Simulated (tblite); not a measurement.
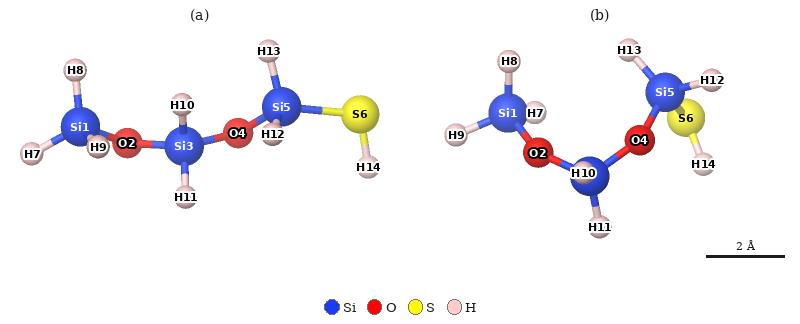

The structure of Si₃H₈SO₂ before (left) and after (right) a relaxation, at one scale.

The picture is a ball-and-stick view, seen at a tilt.

The calculation used GFN2-xTB geometry optimisation, gas phase in tblite. 

Describe what moved and what it gained.

Answer. The largest move after the best rigid fit is that of H7, 3.26 Å. By element the largest moves are H 3.26 Å, S 2.30 Å, O 1.98 Å, Si 1.57 Å. Near-neighbour distances that change, for instance: Si1–Si3 2.727 → 3.145 Å, Si3–Si5 2.713 → 3.127 Å, O4–Si5 1.735 → 1.612 Å, O2–Si3 1.724 → 1.610 Å. Among the angles between lasting bonds that change: Si1–O2–Si3 104.5° → 152.8°, Si3–O4–Si5 103.3° → 149.9°, Si5–S6–H14 107.7° → 96.5°. Among other motions, groups turn about Si1–O2 by about 170°, O2–Si3 by about 165°, Si3–O4 by about 160°. After 208 geometry steps the energy has fallen by 44.3 kcal/mol. The run took 1.5 s on 1 thread of Arm Neoverse V2, with other jobs on the host.
